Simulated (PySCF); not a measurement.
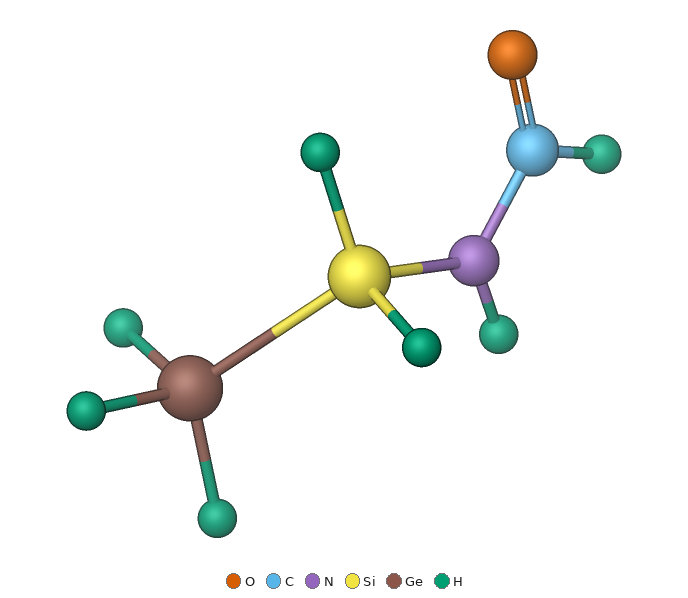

Geometry: an image of a reaction path computed with GFN2-xTB, not a minimum. Level of theory: PBE0/pcSseg-1, gas phase (PySCF 2.14.0).

Q: Give the HOMO–LUMO gap at this level.

A: 7.47 eV.

Q: Estimate the HOMO energy (Kohn–Sham orbital).

A: −7.70 eV.

Q: What is the dipole moment?

A: 3.04 D.

Timing: the PBE0/pcSseg-1 NMR shielding run behind this (12 atoms in its input) took 11 s (wall time) on one thread of Arm Neoverse V2, with a peak memory of 0.74 GiB. The host was shared, so the time is rough.
